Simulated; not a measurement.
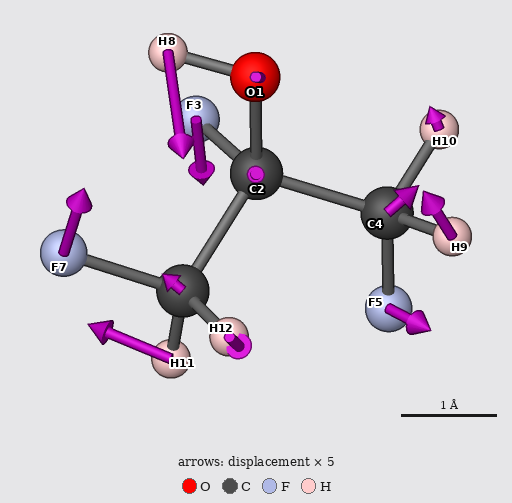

A relaxation of C$_{3}$H$_{5}$F$_{3}$O (coarse preliminary run). The starting structure is drawn; purple arrows show the displacements, 5 times their true length. The two geometries are superimposed by the best rigid fit.

Style: ball-and-stick. Shown at a tilt.

The start comes from a force field.

Computed with RKS PBE-D4/def2-SVP.

Input file:
```yaml
crystal:
  periodic: [false, false, false]
  atoms:
    - {symbol: O, position_ang: [-0.045000, -1.674600, 0.389000]}
    - {symbol: C, position_ang: [-0.212600, -0.332400, -0.190300]}
    - {symbol: F, position_ang: [-0.785800, -0.515500, -1.433700]}
    - {symbol: C, position_ang: [-1.063900, 0.541800, 0.650000]}
    - {symbol: F, position_ang: [-1.138200, 1.805500, 0.177200]}
    - {symbol: C, position_ang: [1.164800, 0.327500, -0.340000]}
    - {symbol: F, position_ang: [2.002300, -0.534700, -1.036600]}
    - {symbol: H, position_ang: [0.377800, -2.129300, -0.334800]}
    - {symbol: H, position_ang: [-0.825300, 0.562700, 1.745800]}
    - {symbol: H, position_ang: [-2.162400, 0.156700, 0.630400]}
    - {symbol: H, position_ang: [1.105700, 1.252900, -0.872300]}
    - {symbol: H, position_ang: [1.659600, 0.484300, 0.649400]}
basis:
  gaussian: {orbitals: def2-SVP}
hamiltonian: {xc: pbe, dispersion: d4}
relax: {f_tol: 0.03, max_steps: 200}
```

Run as
```bash
dft run in.yaml --threads 4 --pin off --events-out ev --progress --plain --max-ram 11315MiB
```

### Which element moves most?

Hydrogen: up to 0.31 Å, against 0.20 Å for fluorine.

### Describe the change and its energy.

After 6 geometry steps the energy has fallen by 45.7 kJ/mol. The largest force component goes from 3.6 to 0.027 eV/Å. The largest move after the best rigid fit is that of H8, 0.31 Å. Largest moves by element: H 0.31 Å, F 0.20 Å, O 0.18 Å, C 0.09 Å. Some distances before and after: O1–C2 1.471 → 1.377 Å, C4–H10 1.164 → 1.111 Å, C2–C4 1.482 → 1.525 Å, C6–H11 1.069 → 1.108 Å. Bond angles that change, for instance: C2–C4–H9 116.3° → 109.5°, H9–C4–H10 102.9° → 109.4°, F5–C4–H10 104.6° → 110.0°. Among other motions, groups turn about O1–C2 by about 30°.

Time and hardware: a run of the calculation behind this (12 atoms in its input) took 9.5 s of wall time on 4 threads of Arm Neoverse V2. The host was shared, so the time is rough. The program was a development build.
